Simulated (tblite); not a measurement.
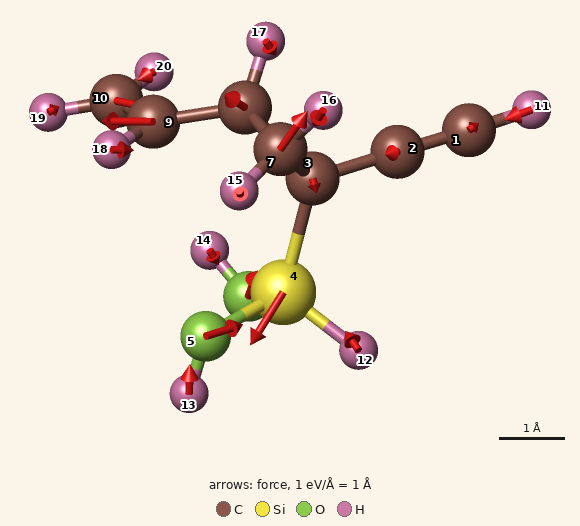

Starting geometry of C₇H₁₀O₂Si with the computed forces as red arrows. A ball-and-stick model, seen at a tilt.

Level of theory: tblite 0.8.0, GFN2-xTB geometry optimisation, gas phase. 

### Is this structure relaxed? If not, where do the atoms go?

It isn't relaxed: the largest force vector, on a C atom, is 1.09 eV/Å. The final displacements have little in common with the starting forces (cosine between the two patterns 0.18). Over 99 geometry steps the energy falls by 0.277 eV. The largest moves after the best rigid fit, 0.86 Å, are those of H atoms. By element the largest moves are H 0.86 Å, O 0.29 Å, C 0.27 Å, Si 0.10 Å. Near-neighbour distances that change, for instance: O–Si 1.673 → 1.630 Å, O–Si 1.653 → 1.629 Å, H–Si 1.477 → 1.454 Å, C–H 1.097 → 1.080 Å. Among the angles between lasting bonds that change: C–Si–O 112.6° → 104.7°, Si–O–H 114.2° → 122.0°, Si–O–H 113.7° → 120.0°. Among other motions, torsion angles change about C–C by about 40°. The run took 0.79 s on 1 thread of AMD EPYC 9R45 96-Core Processor (shared host).
